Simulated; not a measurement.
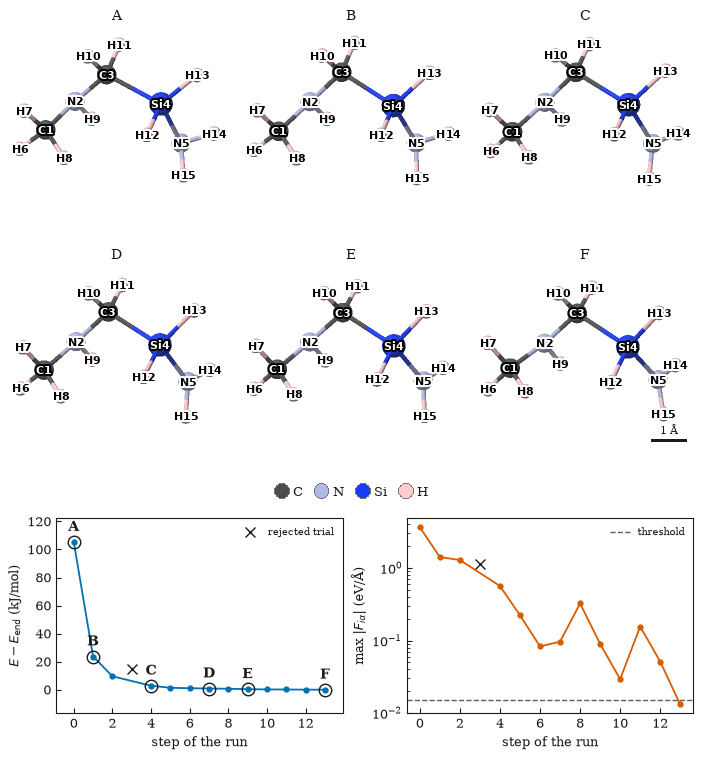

Frames of a relaxation of C2H10N2Si, marked on the history of the run. The picture is a ball-and-stick view, seen at a tilt.

The run was meant to prepare an end point of a later path (inversion) calculation, from a guessed geometry; whether the relaxed structure still is that end point isn't judged here.

These are results of RKS CAM-B3LYP/6-31G, not measurements. (no spin polarisation; force threshold 0.015 eV/Å; at most 40 steps)

Question: What happens along the run?

Answer: After 12 accepted moves (13 points after the start) the energy has fallen by 105.4 kJ/mol. Largest force component: 3.7 eV/Å at the start, 0.013 eV/Å at the end. The line search rejected the trial step at point 3 of the run, counted from 0. H14 moves most after the best rigid fit: 0.55 Å. Largest moves by element: H 0.55 Å, N 0.28 Å, Si 0.19 Å, C 0.11 Å. Near-neighbour distances that change, for instance: Si4–H13 1.369 → 1.509 Å, C1–H6 1.173 → 1.093 Å, C3–Si4 1.872 → 1.925 Å, Si4–N5 1.718 → 1.766 Å. Bond angles that change, for instance: Si4–N5–H14 106.4° → 123.6°, Si4–N5–H15 109.9° → 121.9°, H14–N5–H15 105.9° → 114.0°. From step 0 to 1: H15 moves most (0.18 Å), energy −81.7 kJ/mol. From step 1 to 4: H14 moves most (0.23 Å), energy −20.9 kJ/mol. From step 4 to 7: H atoms move most (0.15 Å), energy −1.99 kJ/mol. From step 7 to 9: H15 moves most (0.14 Å), energy −0.48 kJ/mol. From step 9 to 13: H8 moves most (0.15 Å), energy −0.35 kJ/mol.

Timing: the CAM-B3LYP/6-31G relaxation behind this (15 atoms in its input) took 3.1 min (wall time) on one thread of AMD EPYC (Zen 3), with a peak memory of 0.21 GiB. Launch command: `dft run input.yaml --threads 1 --pin off --max-ram 2048MiB --backend cpu --events-out ev --progress --plain --runs-dir out`. The host was shared with other jobs. The program was a development build.
